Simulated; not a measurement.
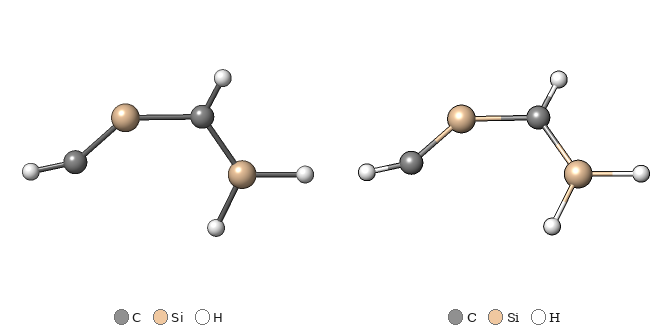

Both panels show the same species.

**What is the molecular formula?**

C₂H₄Si₂, 8 atoms: 2 carbon, 4 hydrogen and 2 silicon.

**Which point group does it belong to?**

Cs.

**How many atoms are distinct by symmetry?**

8: 1 C, 1 Si, 1 C, 1 Si, 1 H, 1 H, 1 H, 1 H.

**Count the bonded pairs by element.**

3 C–Si, 2 Si–H, 2 C–H. Sticks follow a distance rule.

More results for the same structure follow; atom numbers are the same in all pictures, views and colours differ. The geometry was computed by an optimisation with PBE0-D4/def2-TZVP. No frequency run is at hand to confirm it as a minimum.

**Shape**

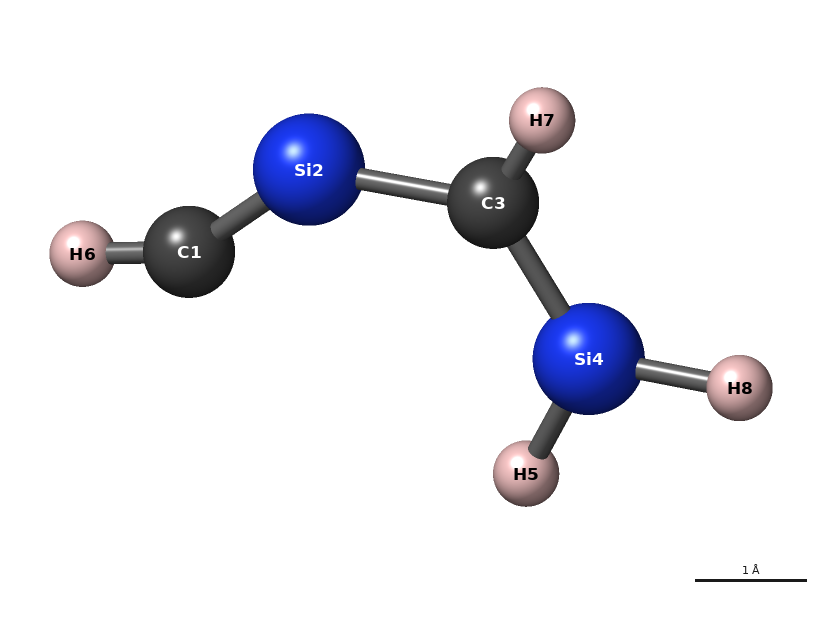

Numbered structure. No frequency run is at hand to confirm it as a minimum.

**What is the geometry at Si4?**

Si4 has 3 neighbours (C3 at 1.71, H5 at 1.47, H8 at 1.48 Å); the arrangement is trigonal planar.

**What is the geometry at C3?**

C3 has 3 neighbours (Si2 at 1.81, Si4 at 1.71, H7 at 1.08 Å); the arrangement is trigonal planar.

**How are the neighbours of atom 1 arranged?**

C1 has 2 neighbours (Si2 at 1.63, H6 at 1.08 Å); the arrangement is bent.

**How are the neighbours of atom 2 arranged?**

Si2 has 2 neighbours (C1 at 1.63, C3 at 1.81 Å); the arrangement is bent.

**What is the dihedral angle C1–Si2–C3–Si4?**

0° in size, that is syn (eclipsed).

**Electronic properties**

No frequency run is at hand to confirm it as a minimum. Properties computed with RKS r2SCAN-D4/def2-TZVPP.

**What is the dispersion correction?**

−4.8 kJ/mol.

**Charges**

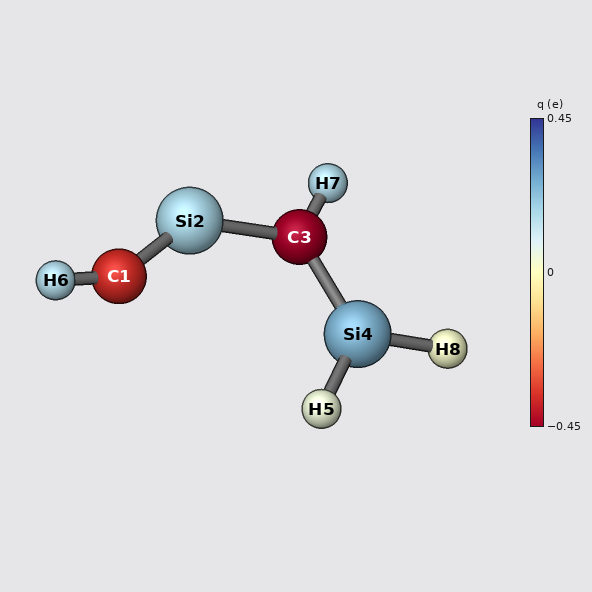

Atoms are coloured by their Mulliken charges. No frequency run is at hand to confirm it as a minimum. Level of theory: RKS PBE0-D4/def2-TZVP.

List the Mulliken charges.

```tsv
atom	value (e)
C1	−0.36
Si2	0.18
C3	−0.45
Si4	0.24
H5	0.04
H6	0.16
H7	0.16
H8	0.02
```

**Dipole moment**

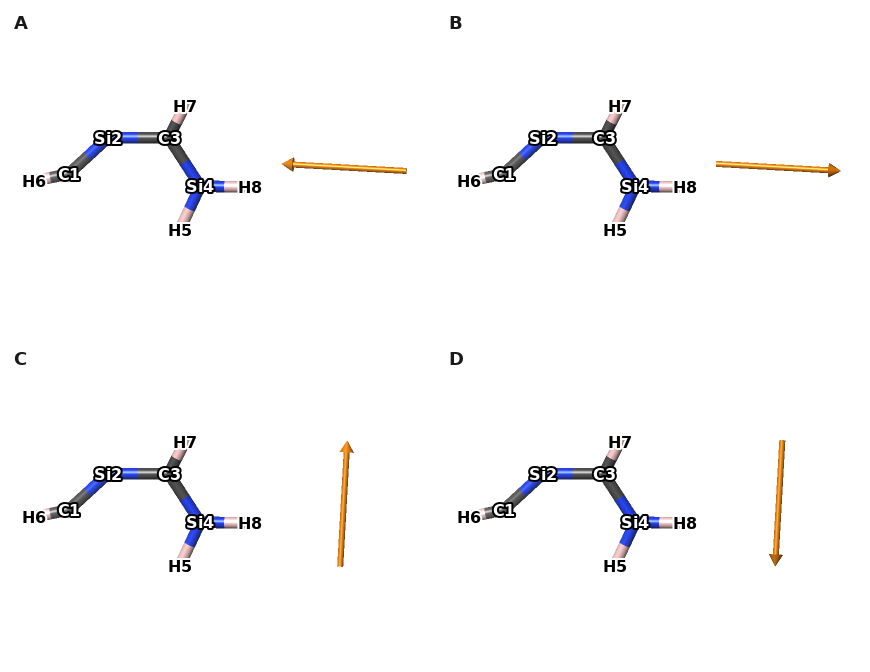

The same molecule four times, each with an arrow. No frequency run is at hand to confirm it as a minimum. Level of theory: RKS PBE0-D4/def2-TZVP.

**Which arrow points along the dipole moment, from the negative to the positive end?**

B. The dipole moment is 3.58 D; it points from the side of H6 to the side of H8 (the outermost atoms at the two ends).

Mulliken values depend strongly on the basis set and can even reverse the polarity of a bond.

Wall times with 8 atoms in the input: r2SCAN-D4/def2-TZVPP, 5 s; PBE0-D4/def2-TZVP, 30 s. They ran on 2 threads of Arm Neoverse V2. Launch command: `dft run in.yaml --threads 2 --pin off --events-out ev --progress --plain --max-ram 4352MiB`. Each time covers all that its run computed. The hosts were shared, and the program was a development build.
